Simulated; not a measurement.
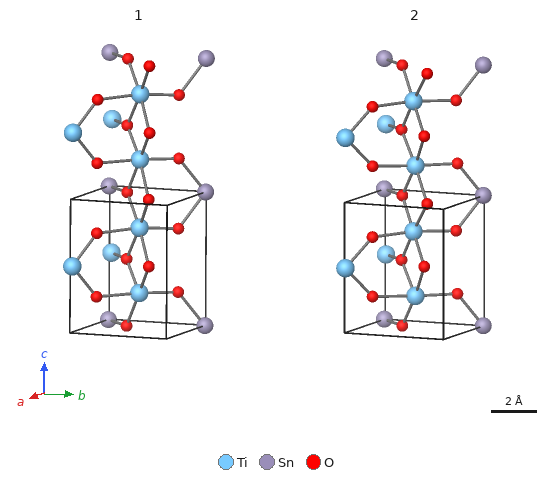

Two geometries of a crystal of Ti₃SnO₈ (a generated structure, set up in P1) (coarse preliminary run), drawn at one scale. One is the start of a relaxation, the other its converged end. A ball-and-stick model of the cell of the calculation, repeated 1 × 1 × 2 with one cell outlined, seen slightly off an axis.

Theory: DFT PBE, scalar-relativistic, plane waves, PAW. (plane-wave cutoff 420 eV; k-point mesh 4 × 4 × 2; occupations gaussian; smearing width 0.1 eV; no spin polarisation; cell and atoms relaxed; force threshold 0.025 eV/Å; at most 60 steps)

> Which one is relaxed?

Structure 1 is the relaxed one. Over 8 accepted moves (14 points after the start) the energy falls by 0.851 eV per cell of the calculation. The largest force component goes from 2.5 to 0.024 eV/Å. The pressure goes from 1.50 to −0.09 GPa. The line search rejected the trial steps at points 5, 8, 9, 12 of the run. The SCF was repeated twice at an unchanged geometry on a basis and grid sized afresh for the cell, which shifted the energy by 3.0 meV per cell of the calculation at most. The atom that moves furthest relative to the cell is the Sn atom (0.12 Å along [−3 −1 −1]). By element the largest moves are Sn 0.12 Å, O 0.12 Å, Ti 0.11 Å. Cell: a 4.733 → 4.698 Å (−0.7 %), b 4.800 → 4.699 Å (−2.1 %), c 5.944 → 6.094 Å (+2.5 %), α 90.6° → 90.0°, γ 91.4° → 90.1°. Volume −0.3 %. Some distances before and after: O–Ti 1.925 → 2.078 Å, O–Ti 2.055 → 1.911 Å, O–Sn 2.225 → 2.081 Å, O–Ti 1.917 → 2.052 Å. Among the angles between lasting bonds that change: O–Ti–O 90.2° → 100.9°, O–Ti–O 86.3° → 95.6°, Ti–O–Ti 136.9° → 127.8°. The space group (tolerance 0.01 Å) goes from P1 (No. 1) to Cm (No. 8).

The PBE cell relaxation behind this (12 atoms in its input) took 87 s on 4 threads of Arm Neoverse V1, with a peak memory of 0.54 GiB. Command: `dft run input.yaml --threads 4 --pin off --max-ram 8192MiB --backend cpu --events-out ev --progress --plain --runs-dir out`. The host was shared, and the program was a development build.
